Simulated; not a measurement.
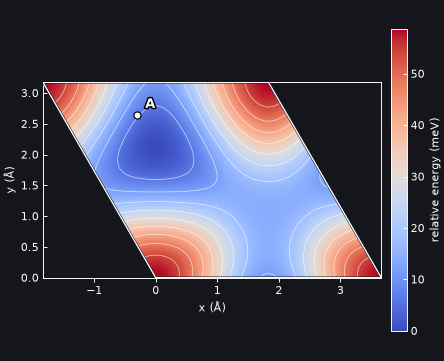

Br on a two-dimensional sheet of ZrSe₂ of the 1H type (3 atoms of substrate and one adsorbate in a 1 × 1 cell). 
- Br is moved over the surface cell at a fixed height above a rigid substrate; the origin of the map has the adsorbate above Se2; the height is held at 3.30 Å.
- Places are given modulo a cell vector. The map is drawn in real space over the plane of the surface.
- The grid has 6 × 6 points; 10 points were computed and 26 follow by symmetry.
- Energies are in meV, from the lowest grid point.
- With one adsorbate in each 1 × 1 cell, its nearest image is 3.7 Å away, so neighbouring adsorbates interact. At a fixed height the lowest place need not be the adsorption site.
- The calculation used DFT PBE+D3(BJ), scalar-relativistic, plane waves, PAW. Settings: cutoff 420 eV, k-mesh 9×9×1, gaussian smearing 0.05 eV, spin-polarised.

In the figure: a smooth colour map with a few white contour lines, the outline of one cell of the plane, the point A. Between grid points the surface is interpolated.

Is A at rest? If not, where is it pushed?

A, at (2/6, 5/6) of the cell vectors, is not a stationary point. The computed force is 0.023 eV/Å in the plane, pointing down and right in the picture (components 0.018 and −0.014 eV/Å).

PAW datasets: the set soft_1.

Timing: the run behind this (4 atoms in its input) took 9.1 min of wall time on one thread of Arm Neoverse V1. Command: `dft run input.yaml --threads 1 --pin off --max-ram 3072MiB --backend cpu --events-out ev --progress --plain --runs-dir out`. The host was shared, so the time is rough. The program was a development build.
